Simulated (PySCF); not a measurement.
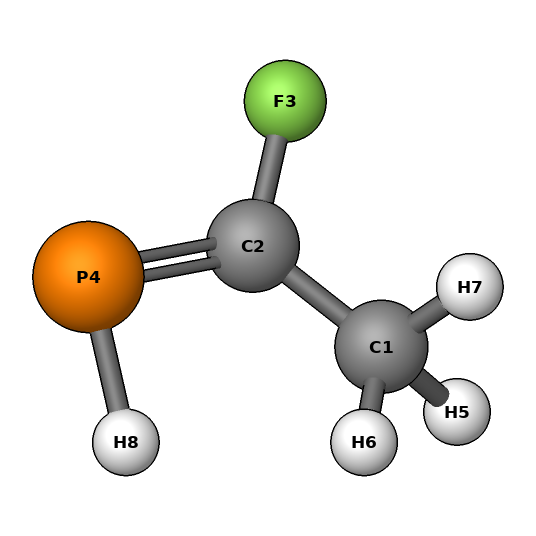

The questions are on isotropic NMR shieldings of the H atoms. Geometry: a distorted geometry made from a computed GFN2-xTB structure, not a minimum. Method: GIAO PBE0/pcSseg-1 NMR shielding, non-relativistic, gas phase (PySCF 2.14.0).

Question: Which H atom is the most shielded (lowest chemical shift)?

Answer: H7 (29.75 ppm).

Question: Which H atom is the least shielded (highest chemical shift)?

Answer: H8 (24.86 ppm).

Question: How wide is the range of H shifts?

Answer: 4.89 ppm.

Give the isotropic NMR shieldings of the H atoms atom by atom.

```tsv
atom	σ (ppm)
H5	25.80
H6	29.34
H7	29.75
H8	24.86
```

Time and hardware: the PBE0/pcSseg-1 NMR shielding run behind this (8 atoms in its input) took 6.6 s (wall time) on one thread of Arm Neoverse V2, with a peak memory of 0.41 GiB. The host was shared, so the time is rough.
